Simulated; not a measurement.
# States layer by layer in 1T-TaO₂ under 2H-MoS₂

The density of states of 1T-TaO₂ under 2H-MoS₂, projected onto the atoms of each layer (PBE-D3(BJ), 30 × 30 k-points in the plane). Symbols along the top name the layers, the dashed line is the Fermi level. The brightest or darkest 1 % of values share one colour.

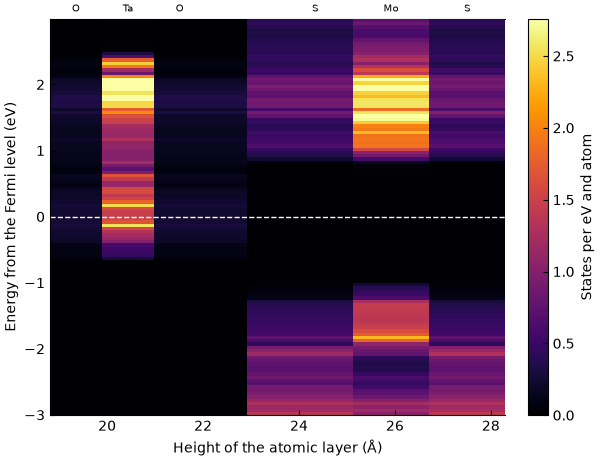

Within 1 eV of the Fermi level the Ta layer at 20.4 Å has the most states, 1.04 per eV and atom, and the S layers at 24.3 and 27.5 Å the fewest, 0.03. Spin–orbit coupling is left out. Both sheets share one cell in the plane, so at least one of them is strained.

Unless a measurement is named, the values are calculated.
